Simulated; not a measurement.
# States layer by layer in 1T-ZnBr₂ monolayer

The density of states of 1T-ZnBr₂ monolayer, projected onto the atoms of each layer (RPBE-D3(BJ), 18 × 18 k-points in the plane). Symbols along the top name the layers, the dashed line is the valence edge. The brightest or darkest 1 % of values share one colour.

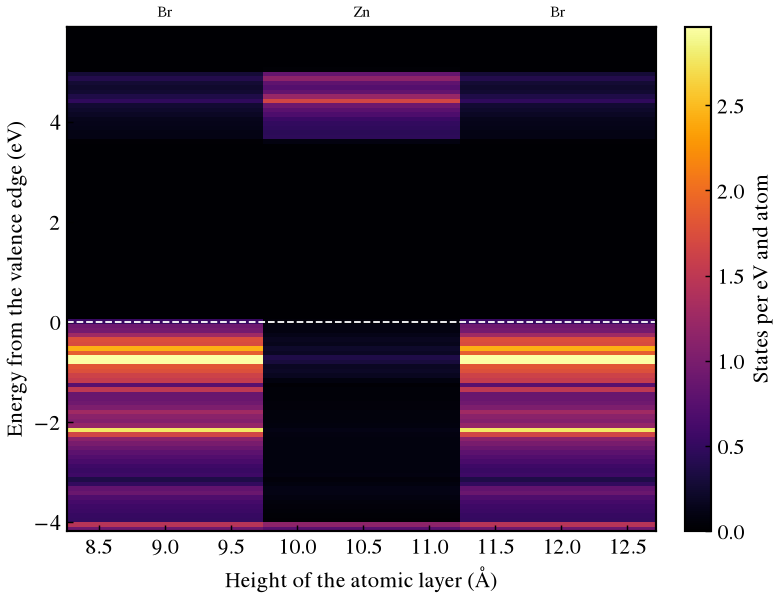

On this mesh of k-points the gap is 3.59 eV, and no layer has states in it. In the top 1 eV of the valence band the Br layers at 9.0 and 12.0 Å have the most states per atom (1.77 per eV), in the lowest 1 eV of the conduction band the Zn layer at 10.5 Å (0.71). Only some of the empty bands were computed, so the map stops below the last of them and may lack states near its top. The sheet is a model: the run doesn't tell whether it can be made.

Cost of the run (SCF, bands and DOS, RPBE-D3(BJ), ZnBr2, 3 atoms, k-mesh 18×18×1, cutoff 420 eV): 33 s of wall time on 4 threads of AMD EPYC 7571, shared host.
